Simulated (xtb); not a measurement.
**GFN0-xTB run of C2H5FPSi+ (SMILES FC1=C([SiH3])[PH2+]1)**

What is the energy change on altering one bond length of C2H5FPSi+ at GFN0-xTB? 

Program for the calculation: xtb 6.7.1.

4 further runs of the same task are left out: 4 set aside as unsound or not needed.

### 1 The molecule

C2H5FPSi+ has 10 atoms, charge +1, and is taken as a singlet. SMILES: `FC1=C([SiH3])[PH2+]1`. The shape is that of a GFN2-xTB optimisation.

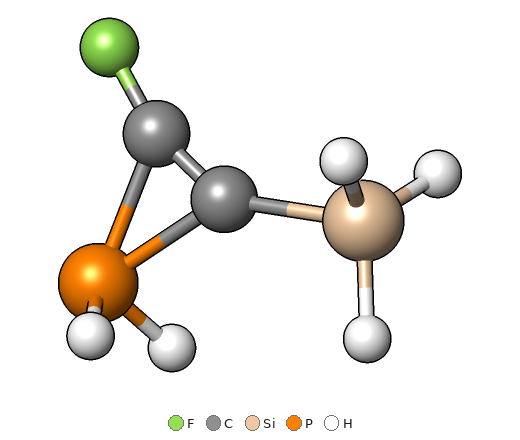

The structure, seen from a chosen angle (fluorine green, carbon grey, silicon light orange, phosphorus orange, hydrogen white).

### 2 Energy and gradient at GFN0-xTB

struc.xyz

```xyz
10
C2H5FPSi
F      2.10371000    -1.89366000     0.38437000
C      1.26399000    -0.94629000     0.28106000
C      0.22376000    -0.27770000     0.02044000
Si    -1.58857000    -0.24232000    -0.73228000
P      1.56705000     0.91948000     0.90231000
H     -1.96781000     1.15228000    -0.53354000
H     -1.31297000    -0.63196000    -2.10808000
H     -2.25494000    -1.20679000     0.13160000
H      0.57475000     1.30729000     1.79570000
H      1.39103000     1.81966000    -0.14159000
```

The run is started by

```console
$ xtb struc.xyz -c 1 --grad --gfn 0 | tee xtb.out
```

The log of the run:

```text
* xtb version 6.7.1
[...]
          :  # basis functions                  42          :
[...]
          :  # electrons                        28          :
[...]
 Zeroth order Hamiltonian       ...        0 min,  0.000 sec ( 14.881%)
[...]
         ::                     SUMMARY                     ::
         :::::::::::::::::::::::::::::::::::::::::::::::::::::
         :: total energy             -13.334663907622 Eh    ::
         :: gradient norm              0.034137648335 Eh/a0 ::
         :: HOMO-LUMO gap              3.346943113538 eV    ::
         ::.................................................::
         :: H0 energy                -14.789146939038 Eh    ::
         :: repulsion energy           0.171063943105 Eh    ::
         :: electrostat energy         1.297346028704 Eh    ::
         :: -> Gsolv                   0.000000000000 Eh    ::
         ::    -> Gsasa                0.000000000000 Eh    ::
         ::    -> Gshift               0.000000000000 Eh    ::
         :: dispersion energy         -0.002442620197 Eh    ::
         :: short-range corr.         -0.011484320196 Eh    ::
         :: add. restraining           0.000000000000 Eh    ::
         :: total charge               1.000000000000 e     ::
         :::::::::::::::::::::::::::::::::::::::::::::::::::::
[...]
        14        2.0000           -0.4199338             -11.4270 (HOMO)
        15                         -0.2969359              -8.0800 (LUMO)
[...]
     #   Z          covCN         q      C6AA      α(0)
     1   9          0.788    -0.180    11.080     3.834
     2   6          2.676     0.398    21.457     7.556
     3   6          2.750    -0.320    39.025    10.196
     4  14          3.623     0.524   137.056    21.681
     5  15          3.774     0.229   153.898    22.229
     6   1          0.920     0.032     2.563     2.504
     7   1          0.920     0.049     2.337     2.391
     8   1          0.920     0.049     2.339     2.392
     9   1          0.977     0.110     1.692     2.033
    10   1          0.977     0.110     1.693     2.033
[...]
          | TOTAL ENERGY              -13.334663907622 Eh   |
          | GRADIENT NORM               0.034137648335 Eh/α |
          | HOMO-LUMO GAP               3.346943113538 eV   |
           -------------------------------------------------
[...]
```

Standard error:

```text
normal termination of xtb
```

Run time: 0.021 s. Hardware: 1 thread of Arm Neoverse V1, shared host.

### 3 The distorted shape

coord

```
$coord angs
     2.1301180    -2.0287140     0.5409860  F
     1.2903980    -1.0813440     0.4376760  C
     0.2501680    -0.4127540     0.1770560  C
    -1.5621620    -0.3773740    -0.5756640  Si
     1.5934580     0.7844260     1.0589260  P
    -1.9414020     1.0172260    -0.3769240  H
    -1.2865620    -0.7670140    -1.9514640  H
    -2.2285320    -1.3418440     0.2882160  H
     0.6011580     1.1722360     1.9523160  H
     1.3910300     1.8196600    -0.1415900  H
$end
```

The run is started by

```console
$ xtb coord --gfn 0 -c 1 --grad --json > run.log
```

The log of the run:

```text
* xtb version 6.7.1
[...]
          :  # basis functions                  42          :
[...]
          :  # electrons                        28          :
[...]
 Zeroth order Hamiltonian       ...        0 min,  0.000 sec ( 15.136%)
[...]
         ::                     SUMMARY                     ::
         :::::::::::::::::::::::::::::::::::::::::::::::::::::
         :: total energy             -13.324475955742 Eh    ::
         :: gradient norm              0.067742881118 Eh/a0 ::
         :: HOMO-LUMO gap              3.237776085020 eV    ::
         ::.................................................::
         :: H0 energy                -14.768346728203 Eh    ::
         :: repulsion energy           0.161436324864 Eh    ::
         :: electrostat energy         1.296358018508 Eh    ::
         :: -> Gsolv                   0.000000000000 Eh    ::
         ::    -> Gsasa                0.000000000000 Eh    ::
         ::    -> Gshift               0.000000000000 Eh    ::
         :: dispersion energy         -0.002439250716 Eh    ::
         :: short-range corr.         -0.011484320196 Eh    ::
         :: add. restraining           0.000000000000 Eh    ::
         :: total charge               1.000000000000 e     ::
         :::::::::::::::::::::::::::::::::::::::::::::::::::::
[...]
        14        2.0000           -0.4199882             -11.4285 (HOMO)
        15                         -0.3010022              -8.1907 (LUMO)
[...]
     #   Z          covCN         q      C6AA      α(0)
     1   9          0.788    -0.181    11.090     3.836
     2   6          2.676     0.396    21.485     7.561
     3   6          2.750    -0.323    39.132    10.210
     4  14          3.623     0.524   137.068    21.682
     5  15          3.729     0.227   153.998    22.236
     6   1          0.920     0.029     2.609     2.526
     7   1          0.920     0.046     2.369     2.407
     8   1          0.920     0.047     2.357     2.401
     9   1          0.977     0.108     1.706     2.041
    10   1          0.931     0.127     1.557     1.951
[...]
          | TOTAL ENERGY              -13.324475955742 Eh   |
          | GRADIENT NORM               0.067742881118 Eh/α |
          | HOMO-LUMO GAP               3.237776085020 eV   |
           -------------------------------------------------
[...]
```

Standard error:

```text
normal termination of xtb
```

Wall time 0.021 s (1 thread of Arm Neoverse V1, shared host).

### 4 Results

Level: GFN0-xTB.

```
                                                          quantity         value
                                         first shape: total energy  -13.33466 Eh
                                          first shape: HOMO energy     -11.43 eV
                                          first shape: LUMO energy      -8.08 eV
                                        first shape: HOMO–LUMO gap       3.35 eV
                                    first shape: dispersion energy  -6.41 kJ/mol
                             first shape: largest force on an atom    1.229 eV/Å
                       first shape: mean polarisability (D4 model)    76.8 bohr³
                                     distorted shape: total energy  -13.32448 Eh
                                      distorted shape: HOMO energy     -11.43 eV
                                      distorted shape: LUMO energy      -8.19 eV
                                    distorted shape: HOMO–LUMO gap       3.24 eV
                                distorted shape: dispersion energy  -6.40 kJ/mol
                         distorted shape: largest force on an atom    2.210 eV/Å
                   distorted shape: mean polarisability (D4 model)    76.9 bohr³
energy change with the P5–H10 bond stretched from 1.390 to 1.598 Å      0.277 eV
```

**Reading.** With the P5–H10 bond stretched from 1.390 to 1.598 Å the energy rises by 0.28 eV (6.4 kcal/mol). The first shape isn't relaxed at this level, so the change isn't measured from a minimum. The largest force (first shape) is 1.23 eV/Å: the shape isn't a stationary point for this species at this level.
